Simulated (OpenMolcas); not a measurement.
**A workflow on [NH2]− (SMILES [NH2-])**

We compute a single-point energy (UHF/6-31G), then a single-point energy (CASSCF(2,2)/6-31G), then the energy (CASPT2(2,2)/6-31G), then the energy (SC-NEVPT2(2,2)/6-31G), then a single-point energy (MRCI(2,2)/6-31G) of [NH2]−. 

The calculation is run with OpenMolcas 26.06.

## 1. Starting point

[NH2]−: 3 atoms, total charge -1, spin state singlet. As SMILES, `[NH2-]`. The N1–H3 distance was set to 1.798 Å, away from the relaxed value. At this shape a bond of the SMILES string is far longer than usual.

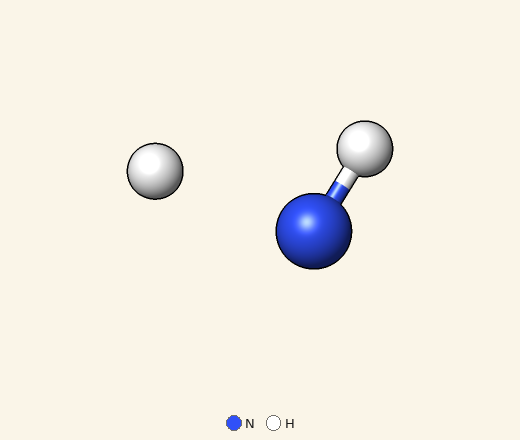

Viewed from a chosen angle; nitrogen blue, hydrogen white.

## 2. A single-point energy at UHF/6-31G (run 1)

Contents of step1.inp:

```
&GATEWAY
 BasLib=$CurrDir
 BasisSet
 N.6-31G....
 N1 0.949655 0.093415 0.538768 angstrom
 End of Basis
 BasisSet
 H.6-31G....
 H2 0.732955 1.097615 0.526068 angstrom
 H3 -0.467700 -0.598200 -0.324700 angstrom
 End of Basis

&SEWARD

&SCF
 UHF
 Charge=-1
 Scramble=0.25
 PrOrbitals=1 1
```

The basis set 6-31G is read from a file made from the Basis Set Exchange's data (not shown).

Command:

```bash
export MOLCAS_MEM=1860
pymolcas step1.inp > step1.log
```

Log:

```text
--- Start Module: gateway ---
[...]
--- Stop Module: gateway /rc=_RC_ALL_IS_WELL_ ---
--- Start Module: seward ---
[...]
      Basis functions           13
--- Stop Module: seward /rc=_RC_ALL_IS_WELL_ ---
--- Start Module: scf ---
[...]
       Convergence after  33 Iterations
[...]
::    Total SCF energy                                -55.3750421613
[...]
      Total spin, S                                     0.3968712499
[...]
      Total electronic charge=   10.000000
      Total            charge=   -1.000000
[...]
      Dipole Moment (debye):
      Origin of the operator (angstrom)=    0.8468    0.1131    0.4836
                   X=  5.4629E-01               Y=  1.8331E+00               Z=  5.0120E-01           Total=  1.9774E+00
      Center of Charge (angstrom)
[...]
--- Stop Module: scf /rc=_RC_ALL_IS_WELL_ ---
[...]
```

It took 1.8 s on 1 thread of Arm Neoverse V2, shared host; peak memory 0.37 GiB.

## 3. The energy at CASSCF(2,2)/6-31G (run 2)

Contents of step2.inp:

```
* H2N CASSCF
&GATEWAY
BasLib
$CurrDir
BasisSet
N.6-31G....
N1 0.949655 0.093415 0.538768 angstrom
End of Basis
BasisSet
H.6-31G....
H2 0.732955 1.097615 0.526068 angstrom
H3 -0.467700 -0.598200 -0.324700 angstrom
End of Basis
&SEWARD
&RASSCF
FileOrb
$CurrDir/step1.UnaOrb
Spin
1
Nactel
2 0 0
Inactive
4
Ras2
2
OrbListing
Nothing
OrbAppear
Compact
```

The basis set 6-31G is read from a file made from the Basis Set Exchange's data (not shown).

Command:

```bash
export MOLCAS_MEM=1860
pymolcas step2.inp > step2.log
```

Log:

```text
--- Start Module: gateway ---
[...]
--- Stop Module: gateway /rc=_RC_ALL_IS_WELL_ ---
--- Start Module: seward ---
[...]
      Basis functions           13
--- Stop Module: seward /rc=_RC_ALL_IS_WELL_ ---
--- Start Module: rasscf ---
[...]
      Number of active orbitals                  2
[...]
      Spin quantum number                      0.0
[...]
      Active orbitals                            2
[...]
      Number of CSFs                             3
[...]
      Number of root(s) required                 1
[...]
      Convergence after 12 iterations
[...]
      printout of CI-coefficients larger than  0.05 for root  1
      energy=     -55.406606
      conf/sym  11     Coeff  Weight
             1  20   0.95607 0.91406
             3  02  -0.29315 0.08594
      Natural orbitals and occupation numbers for root  1
      sym 1:   1.828129   0.171871
      ************************************************************************************************************************
      *                                                    Final results                                                     *
[...]
::    RASSCF root number  1 Total energy:    -55.40660636
[...]
      Total electronic charge=   10.000000
      Total            charge=   -1.000000
[...]
      Dipole Moment (debye):
      Origin of the operator (angstrom)=    0.8468    0.1131    0.4836
                   X=  4.9792E-01               Y=  1.8241E+00               Z=  4.7331E-01           Total=  1.9492E+00
      Center of Charge (angstrom)
[...]
--- Stop Module: rasscf /rc=_RC_ALL_IS_WELL_ ---
[...]
```

Run time: 1.4 s. Hardware: 1 thread of Arm Neoverse V2, shared host; peak memory 0.37 GiB.

## 4. The energy at CASPT2(2,2)/6-31G (run 3)

Contents of step3.inp:

```
&GATEWAY
BasLib = $CurrDir
BasisSet
N.6-31G....
N1 0.949655 0.093415 0.538768 angstrom
End of Basis
BasisSet
H.6-31G....
H2 0.732955 1.097615 0.526068 angstrom
H3 -0.467700 -0.598200 -0.324700 angstrom
End of Basis
&SEWARD
&RASSCF
FileOrb = $CurrDir/step2.RasOrb
Spin = 1
Nactel = 2 0 0
Inactive = 4
Ras2 = 2
OrbListing = Nothing
OrbAppear = Compact
&CASPT2
Imaginary = 0.1
Frozen = 1
```

The basis set 6-31G is read from a file made from the Basis Set Exchange's data (not shown).

Command:

```bash
export MOLCAS_MEM=1860
pymolcas step3.inp > step3.log
```

Log:

```text
--- Start Module: gateway ---
[...]
--- Stop Module: gateway /rc=_RC_ALL_IS_WELL_ ---
[...]
      Basis functions           13
[...]
--- Start Module: rasscf ---
[...]
      Number of active orbitals                  2
[...]
      Spin quantum number                      0.0
[...]
      Active orbitals                            2
[...]
      Number of CSFs                             3
[...]
      Number of root(s) required                 1
[...]
      Convergence after  4 iterations
[...]
      printout of CI-coefficients larger than  0.05 for root  1
      energy=     -55.406606
      conf/sym  11     Coeff  Weight
             1  20   0.95607 0.91406
             3  02  -0.29315 0.08594
      Natural orbitals and occupation numbers for root  1
      sym 1:   1.828127   0.171873
      ************************************************************************************************************************
      *                                                    Final results                                                     *
[...]
::    RASSCF root number  1 Total energy:    -55.40660636
[...]
      Total electronic charge=   10.000000
      Total            charge=   -1.000000
[...]
      Dipole Moment (debye):
      Origin of the operator (angstrom)=    0.8468    0.1131    0.4836
                   X=  4.9790E-01               Y=  1.8241E+00               Z=  4.7329E-01           Total=  1.9491E+00
      Center of Charge (angstrom)
[...]
--- Stop Module: rasscf /rc=_RC_ALL_IS_WELL_ ---
--- Start Module: caspt2 ---
[...]
      E2 (Variational):          -0.0908777878
      Total energy:             -55.4974841503
[...]
      Reference weight:           0.96616
[...]
::    CASPT2 Root  1     Total energy:    -55.49748415
[...]
--- Stop Module: caspt2 /rc=_RC_ALL_IS_WELL_ ---
[...]
```

Run time: 1.4 s. Hardware: 1 thread of Arm Neoverse V2, shared host; peak memory 0.37 GiB.

## 5. The energy at SC-NEVPT2(2,2)/6-31G (run 4)

Contents of step4.input:

```
>>> EXPORT MOLCAS_PRINT=2

&GATEWAY
 BasLib=$CurrDir
 BasisSet
 N.6-31G....
 N1 0.949655 0.093415 0.538768 angstrom
 End of Basis
 BasisSet
 H.6-31G....
 H2 0.732955 1.097615 0.526068 angstrom
 H3 -0.467700 -0.598200 -0.324700 angstrom
 End of Basis

&SEWARD

&RASSCF
 FileOrb=$CurrDir/step2.RasOrb
 Spin=1
 Nactel=2 0 0
 Inactive=4
 Ras2=2
 OrbListing=Nothing
 OrbAppear=Compact

&CASPT2
 SC-NEVPT2
 Frozen=1
```

The basis set 6-31G is read from a file made from the Basis Set Exchange's data (not shown).

Command:

```bash
export MOLCAS_MEM=1860
pymolcas step4.input > step4.log
```

Log:

```text
--- Start Module: gateway ---
[...]
--- Stop Module: gateway /rc=_RC_ALL_IS_WELL_ ---
[...]
      Basis functions           13
[...]
--- Start Module: rasscf ---
[...]
      Number of active orbitals                  2
[...]
      Spin quantum number                      0.0
[...]
      Active orbitals                            2
[...]
      Number of CSFs                             3
[...]
      Number of root(s) required                 1
[...]
      Convergence after  4 iterations
[...]
      printout of CI-coefficients larger than  0.05 for root  1
      energy=     -55.406606
      conf/sym  11     Coeff  Weight
             1  20   0.95607 0.91406
             3  02  -0.29315 0.08594
      Natural orbitals and occupation numbers for root  1
      sym 1:   1.828127   0.171873
      ************************************************************************************************************************
      *                                                    Final results                                                     *
[...]
::    RASSCF root number  1 Total energy:    -55.40660636
[...]
      Total electronic charge=   10.000000
      Total            charge=   -1.000000
[...]
      Dipole Moment (debye):
      Origin of the operator (angstrom)=    0.8468    0.1131    0.4836
                   X=  4.9790E-01               Y=  1.8241E+00               Z=  4.7329E-01           Total=  1.9491E+00
      Center of Charge (angstrom)
[...]
--- Stop Module: rasscf /rc=_RC_ALL_IS_WELL_ ---
--- Start Module: caspt2 ---
[...]
      E2 (Variational):          -0.0908112022
[...]
      E2 (Variational):          -0.0907834188
      Total energy:             -55.4973897813
[...]
      Reference weight:           0.96611
[...]
::    SC-NEVPT2 Root  1     Total energy:    -55.49738978
[...]
--- Stop Module: caspt2 /rc=_RC_ALL_IS_WELL_ ---
[...]
```

It took 1.4 s on 1 thread of Arm Neoverse V2, shared host; peak memory 0.37 GiB.

## 6. The energy at MRCI(2,2)/6-31G (run 5)

Contents of step5.inp:

```
&gateway
baslib=$CurrDir
basisset
N.6-31G....
N1 0.949655 0.093415 0.538768 angstrom
End of Basis
basisset
H.6-31G....
H2 0.732955 1.097615 0.526068 angstrom
H3 -0.467700 -0.598200 -0.324700 angstrom
End of Basis
&seward
&rasscf
fileorb=$CurrDir/step2.RasOrb
spin=1
nactel=2 0 0
inactive=4
ras2=2
orblisting=Nothing
orbappear=Compact
&motra
lumorb
frozen=1
&guga
electrons=8
spin=1
inactive=3
active=2
ciall=1
&mrci
sdci
```

The basis set 6-31G is read from a file made from the Basis Set Exchange's data (not shown).

Command:

```bash
export MOLCAS_MEM=1860
pymolcas step5.inp > step5.log
```

Log:

```text
--- Start Module: gateway ---
[...]
--- Stop Module: gateway /rc=_RC_ALL_IS_WELL_ ---
[...]
      Basis functions           13
[...]
      Number of active orbitals                  2
[...]
      Spin quantum number                      0.0
[...]
      Active orbitals                            2
[...]
      Number of CSFs                             3
[...]
      Number of root(s) required                 1
[...]
      Convergence after  4 iterations
[...]
      printout of CI-coefficients larger than  0.05 for root  1
      energy=     -55.406606
      conf/sym  11     Coeff  Weight
             1  20   0.95607 0.91406
             3  02  -0.29315 0.08594
      Natural orbitals and occupation numbers for root  1
      sym 1:   1.828127   0.171873
      ************************************************************************************************************************
      *                                                    Final results                                                     *
[...]
::    RASSCF root number  1 Total energy:    -55.40660636
[...]
      Dipole Moment (debye):
      Origin of the operator (angstrom)=    0.8468    0.1131    0.4836
                   X=  4.9790E-01               Y=  1.8241E+00               Z=  4.7329E-01           Total=  1.9491E+00
      Center of Charge (angstrom)
[...]
--- Start Module: guga ---
[...]
--- Stop Module: guga /rc=_RC_ALL_IS_WELL_ ---
[...]
       (But an ACPF correction will be computed)
       USE THE DEFAULT ACPF G-VALUE GFAC=  0.25000000000000000
[...]
                      CI ENERGY:   -55.50510936
[...]
                ACPF CORRECTION:    -0.00323076
[...]
      Total electronic charge=   10.000000
      Total            charge=   -1.000000
[...]
     ACPF CORRECTION:     -0.00323076
[...]
  CI State   1     Total energy:    -55.50510936     QDav:     -0.00435530     QACPF:     -0.00323076
[...]
```

Run time: 1.4 s. Hardware: 1 thread of Arm Neoverse V2, shared host; peak memory 0.37 GiB.

## 7. What came out

| quantity | value |
| --- | --- |
| run 1, UHF/6-31G: total energy | -55.37504 Eh |
| run 1, UHF/6-31G: HOMO energy | -0.68 eV |
| run 1, UHF/6-31G: LUMO energy | 10.92 eV |
| run 1, UHF/6-31G: HOMO–LUMO gap (to an unbound level, set by the basis) | 11.60 eV |
| run 1, UHF/6-31G: ⟨S²⟩ | 0.554 |
| run 2, CASSCF(2,2)/6-31G: total energy | -55.40661 Eh |
| run 3, CASPT2(2,2)/6-31G: total energy | -55.49748 Eh |
| run 4, SC-NEVPT2(2,2)/6-31G: total energy | -55.49739 Eh |
| run 5, MRCI(2,2)/6-31G: total energy | -55.50511 Eh |

In words: ⟨S²⟩ (run 1, UHF/6-31G) is 0.55 where a pure singlet has 0.00: the reference is spin-contaminated. Mulliken charges (run 2, CASSCF(2,2)/6-31G) run from -0.87 on N1 to +0.09 on H2. Mulliken charges (run 4, SC-NEVPT2(2,2)/6-31G) of the CASSCF density run from -0.87 on N1 to +0.09 on H2. Mulliken charges (run 5, MRCI(2,2)/6-31G) of the CASSCF density run from -0.87 on N1 to +0.09 on H2.
